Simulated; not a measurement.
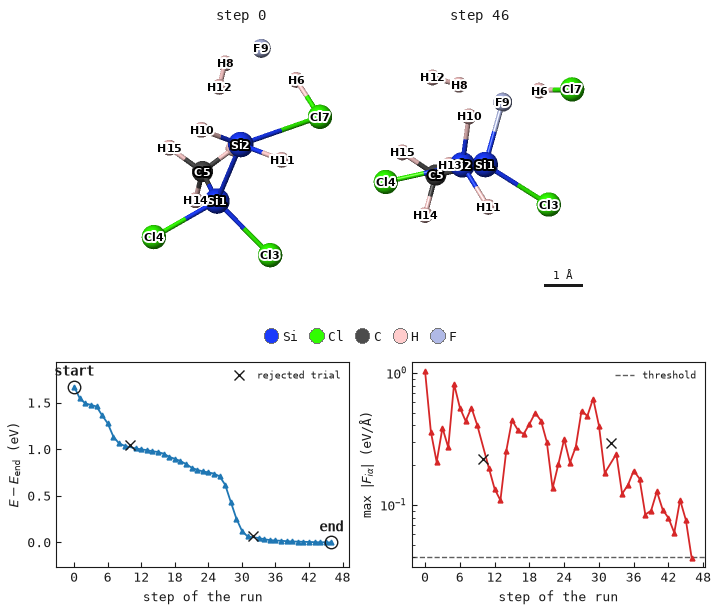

First and last geometry of a constrained relaxation of CH₈Cl₃FSi₂, with the history of the run. Style: ball-and-stick. Shown from a free direction.

The reaction that was planned forms Si1–Cl7, H6–F9, Si2–H8 and breaks Si1–Si2, H6–Cl7, H8–F9 (atoms numbered from 1 in input order).

Theory: RKS PBE0-D4/def2-SVP.

The input:
```yaml
crystal:
  periodic: [false, false, false]
  atoms:
    - {symbol: Si, position_ang: [-1.302000, 0.610300, -0.496200]}
    - {symbol: Si, position_ang: [0.836400, 0.579400, -1.409300]}
    - {symbol: Cl, position_ang: [-1.805100, 2.484000, 0.104400]}
    - {symbol: Cl, position_ang: [-2.601900, 0.120200, -1.990400]}
    - {symbol: C, position_ang: [-1.573300, -0.592300, 0.953100]}
    - {symbol: H, position_ang: [2.031600, 0.075800, 1.404900]}
    - {symbol: Cl, position_ang: [1.904900, 1.350000, 0.838200]}
    - {symbol: H, position_ang: [1.612200, -1.485500, 0.251200]}
    - {symbol: F, position_ang: [2.006900, -1.262000, 1.591800]}
    - {symbol: H, position_ang: [1.010900, -0.190200, -2.658900]}
    - {symbol: H, position_ang: [1.428100, 1.871000, -1.785300]}
    - {symbol: H, position_ang: [1.347500, -1.033100, -0.566000]}
    - {symbol: H, position_ang: [-0.835300, -0.447000, 1.737000]}
    - {symbol: H, position_ang: [-2.556500, -0.454400, 1.399300]}
    - {symbol: H, position_ang: [-1.504300, -1.626200, 0.626200]}
basis:
  gaussian: {orbitals: def2-SVP}
hamiltonian: {xc: pbe0, dispersion: d4}
relax: {f_tol: 0.04, max_steps: 150, escape_saddle: false, constraints: [{distance: [0, 6]}, {distance: [5, 8]}, {distance: [1, 7]}, {distance: [0, 1]}, {distance: [5, 6]}, {distance: [7, 8]}]}
```

Launched with:
```bash
dft run in.yaml --threads 4 --pin off --events-out ev --progress --plain --max-ram 41984MiB --backend cuda --devices 0, --max-vram 37GiB
```

What do the curves and the structures tell?

Answer. It converged. The energy falls by 1.673 eV in 44 accepted moves (46 points after the start). Largest force component left free by the constraints: 1 eV/Å at the start, 0.04 eV/Å at the end. The line search rejected the trial steps at points 10, 32 of the run, counted from 0. The atom that moves furthest after the best rigid fit is Cl3 (1.90 Å). By element the largest moves are Cl 1.90 Å, H 1.51 Å, F 1.45 Å, Si 1.39 Å, C 0.22 Å. Among the contacts that change: Si1–F9 4.338 → 1.732 Å, Si2–Cl4 3.517 → 2.087 Å, Si1–Cl4 2.040 → 3.433 Å, Si2–Cl7 2.605 → 3.565 Å. New bonds form: Si1–F9 (4.34 → 1.73 Å), Si2–Cl4 (3.52 → 2.09 Å). Bonds break: Si1–Cl4 (2.04 → 3.43 Å). Among the angles between lasting bonds that change: H10–Si2–H11 101.2° → 111.7°, Si1–Si2–H11 117.3° → 109.9°, Si2–Si1–Cl3 110.9° → 115.6°. The run took about 60 s of wall time on a shared GPU.

Hardware: one NVIDIA H100 GPU, with 4 threads of AMD EPYC 7R13. The host and GPU were shared with other jobs. The program was a development build.
